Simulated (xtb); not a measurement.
**BHBr2O (SMILES OB(Br)Br) at GFN2-xTB**

What is the energy change on altering one bond length of BHBr2O at GFN2-xTB? 

The calculation is run with xtb 6.7.1.

10 further runs of the same task are left out: 10 set aside as unsound or not needed.

### Step 1. The molecule

The species is BHBr2O (5 atoms), meant as a singlet with charge 0. As SMILES, `OB(Br)Br`. The shape is that of a PBE0-D4/def2-TZVP optimisation.

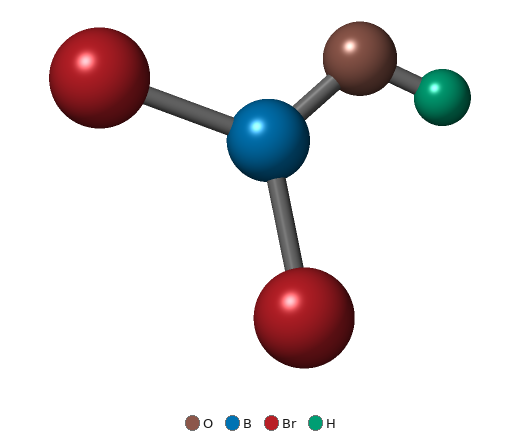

Viewed from a chosen angle; oxygen brown, boron blue, bromine red, hydrogen teal.

### Step 2. Energy and forces at GFN2-xTB

struc.xyz reads:

```xyz
5

O      0.31550000     0.99960000     0.35760000
B      0.10260000    -0.28140000     0.03920000
Br     1.21860000    -1.61640000     0.81840000
Br    -1.29870000    -0.78690000    -1.18040000
H     -0.28820000     1.61130000    -0.07620000
```

Started as:

```console
$ xtb struc.xyz --grad --gfn 2 --parallel 1 > struc.out
```

Standard output:

```text
* xtb version 6.7.1
[...]
          :  # basis functions                  29          :
[...]
          :  # electrons                        24          :
[...]
          :  Hamiltonian                  GFN2-xTB          :
[...]
          :  net charge                          0          :
          :  unpaired electrons                  0          :
[...]
   *** convergence criteria satisfied after 16 iterations ***
[...]
         ::                     SUMMARY                     ::
         :::::::::::::::::::::::::::::::::::::::::::::::::::::
         :: total energy             -14.085829221071 Eh    ::
         :: gradient norm              0.023423813075 Eh/a0 ::
         :: HOMO-LUMO gap              4.714174831023 eV    ::
         ::.................................................::
         :: SCC energy               -14.131606385588 Eh    ::
         :: -> isotropic ES            0.063498809594 Eh    ::
         :: -> anisotropic ES          0.002064474084 Eh    ::
         :: -> anisotropic XC         -0.016946856053 Eh    ::
         :: -> dispersion             -0.003162220887 Eh    ::
         :: repulsion energy           0.045777164517 Eh    ::
         :: add. restraining           0.000000000000 Eh    ::
         :: total charge               0.000000000000 e     ::
         :::::::::::::::::::::::::::::::::::::::::::::::::::::
[...]
        12        2.0000           -0.4379996             -11.9186 (HOMO)
        13                         -0.2647569              -7.2044 (LUMO)
[...]
     #   Z          covCN         q      C6AA      α(0)
     1   8 O        1.625    -0.427    21.387     6.242
     2   5 B        2.484     0.487    16.577     7.164
     3  35 Br       1.030    -0.174   189.847    22.216
     4  35 Br       1.021    -0.220   191.174    22.293
     5   1 H        0.805     0.334     0.627     1.244
[...]
     #   Z sym  total        # sym  WBO       # sym  WBO       # sym  WBO
 ---------------------------------------------------------------------------
     1   8 O    2.250 --     2 B    1.297     5 H    0.863
     2   5 B    3.408 --     1 O    1.297     3 Br   1.074     4 Br   1.030
     3  35 Br   1.163 --     2 B    1.074
     4  35 Br   1.117 --     2 B    1.030
     5   1 H    0.889 --     1 O    0.863
 ---------------------------------------------------------------------------
[...]
molecular dipole:
                 x           y           z       tot (Debye)
 q only:       -0.201       0.810      -0.077
   full:       -0.216       1.690       0.007       4.329
molecular quadrupole (traceless):
[...]
          | TOTAL ENERGY              -14.085829221071 Eh   |
          | GRADIENT NORM               0.023423813075 Eh/α |
          | HOMO-LUMO GAP               4.714174831023 eV   |
           -------------------------------------------------
[...]
```

Standard error:

```text
normal termination of xtb
```

Wall time 0.03 s (1 thread of Intel Xeon Platinum 8375C at 2.90GHz (Ice Lake), shared host).

### Step 3. The distorted shape at the same level

input.xyz reads:

```xyz
5

O      0.52566600     1.07541400     0.54051500
B      0.31276600    -0.20558600     0.22211500
Br     1.42876600    -1.54058600     1.00131500
Br    -1.29870000    -0.78690000    -1.18040000
H     -0.07803400     1.68711400     0.10671500
```

Started as:

```console
$ xtb input.xyz --gfn 2 -c 0 --json --grad > input.out
```

Standard output, shortened:

```text
* xtb version 6.7.1
[...]
          :  # basis functions                  29          :
[...]
          :  # electrons                        24          :
[...]
          :  Hamiltonian                  GFN2-xTB          :
[...]
          :  net charge                          0          :
          :  unpaired electrons                  0          :
[...]
   *** convergence criteria satisfied after 16 iterations ***
[...]
         ::                     SUMMARY                     ::
         :::::::::::::::::::::::::::::::::::::::::::::::::::::
         :: total energy             -14.070219023957 Eh    ::
         :: gradient norm              0.057908334224 Eh/a0 ::
         :: HOMO-LUMO gap              3.977065702059 eV    ::
         ::.................................................::
         :: SCC energy               -14.110439624978 Eh    ::
         :: -> isotropic ES            0.061365260166 Eh    ::
         :: -> anisotropic ES          0.000879430805 Eh    ::
         :: -> anisotropic XC         -0.010604849630 Eh    ::
         :: -> dispersion             -0.003122303517 Eh    ::
         :: repulsion energy           0.040220601021 Eh    ::
         :: add. restraining           0.000000000000 Eh    ::
         :: total charge               0.000000000000 e     ::
         :::::::::::::::::::::::::::::::::::::::::::::::::::::
[...]
        12        2.0000           -0.4248519             -11.5608 (HOMO)
        13                         -0.2786974              -7.5837 (LUMO)
[...]
molecular dipole:
                 x           y           z       tot (Debye)
 q only:        0.205       0.927       0.273
   full:       -0.229       1.690      -0.003       4.334
molecular quadrupole (traceless):
[...]
          | TOTAL ENERGY              -14.070219023957 Eh   |
          | GRADIENT NORM               0.057908334224 Eh/α |
          | HOMO-LUMO GAP               3.977065702059 eV   |
           -------------------------------------------------
[...]
```

Standard error:

```text
normal termination of xtb
```

Run time: 0.029 s. Hardware: 1 thread of Intel Xeon Platinum 8375C at 2.90GHz (Ice Lake), shared host.

### Step 4. Outcome

Level: GFN2-xTB.

| quantity | value |
| --- | --- |
| first shape: total energy | -14.08583 Eh |
| first shape: dipole moment | 4.33 D |
| first shape: HOMO energy | -11.92 eV |
| first shape: LUMO energy | -7.20 eV |
| first shape: HOMO–LUMO gap | 4.71 eV |
| first shape: dispersion energy | -8.30 kJ/mol |
| first shape: largest force on an atom | 0.887 eV/Å |
| first shape: mean polarisability (D4 model) | 59.2 bohr³ |
| distorted shape: total energy | -14.07022 Eh |
| distorted shape: dipole moment | 4.33 D |
| distorted shape: HOMO energy | -11.56 eV |
| distorted shape: LUMO energy | -7.58 eV |
| distorted shape: HOMO–LUMO gap | 3.98 eV |
| distorted shape: dispersion energy | -8.20 kJ/mol |
| distorted shape: largest force on an atom | 2.091 eV/Å |
| distorted shape: mean polarisability (D4 model) | 59.7 bohr³ |
| energy change with the B2–Br4 bond stretched from 1.925 to 2.214 Å | 0.425 eV |

With the B2–Br4 bond stretched from 1.925 to 2.214 Å the energy rises by 0.42 eV (41.0 kJ/mol). The first shape isn't relaxed at this level, so the change isn't measured from a minimum. The largest force (first shape) is 0.89 eV/Å: the shape isn't a stationary point for this species at this level. Mulliken charges (first shape) run from -0.43 on O1 to +0.49 on B2. Mulliken charges (distorted shape) run from -0.39 on O1 to +0.47 on B2.
